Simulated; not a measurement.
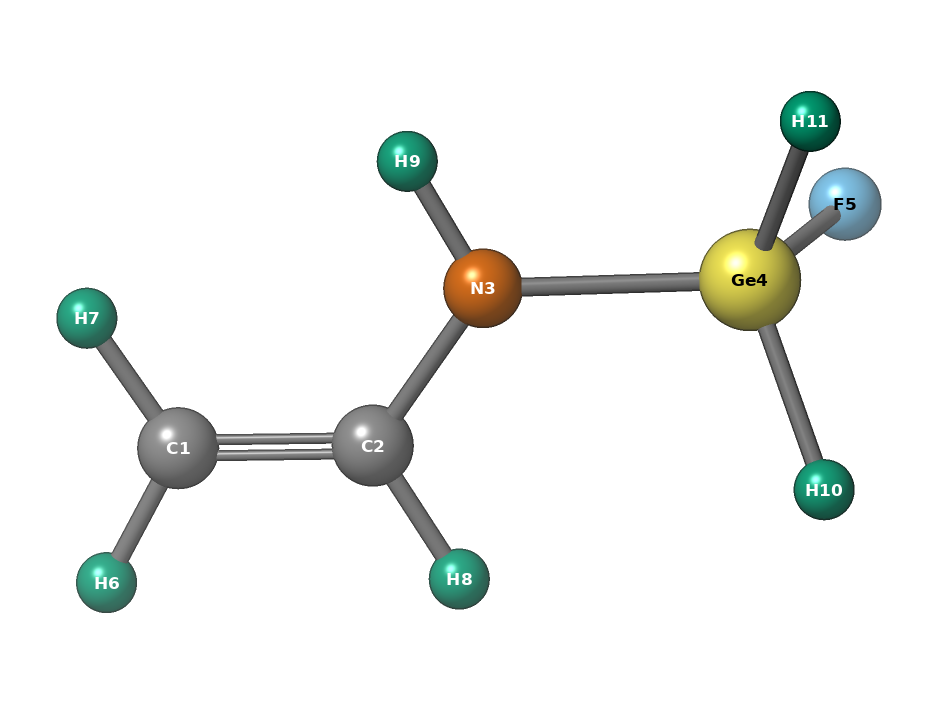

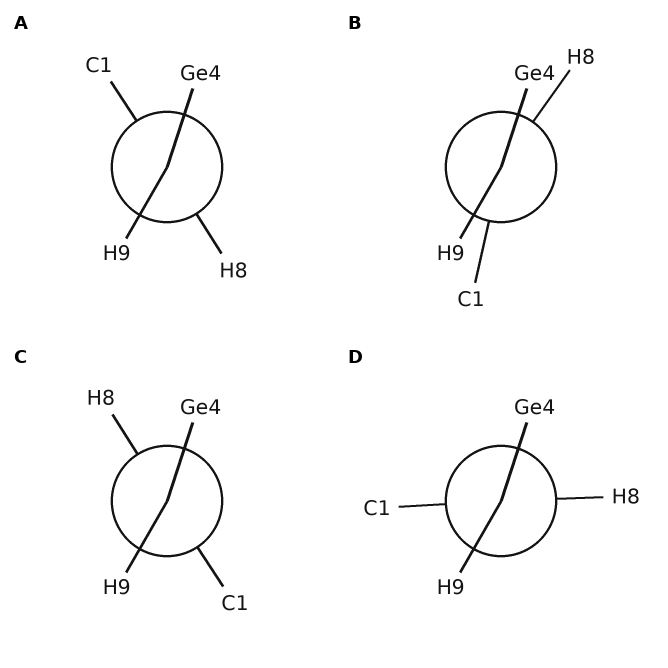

Depth is shown by fading: the farther an atom, the more it takes the colour of the background. Bonds that would overlap in a projection are set slightly apart. Computed geometry: PBE-D4/def2-SVP optimisation. No frequency run is at hand to confirm it as a minimum.

Question: Which Newman projection shows the view along N3–C2, with N3 in front?

Answer: B. The torsion angle Ge4–N3–C2–C1 is −171°, antiperiplanar (anti).

The run behind this (11 atoms in its input) took 17 s on 4 threads of Arm Neoverse V1. The host was shared, so the time is rough. The program was a development build.
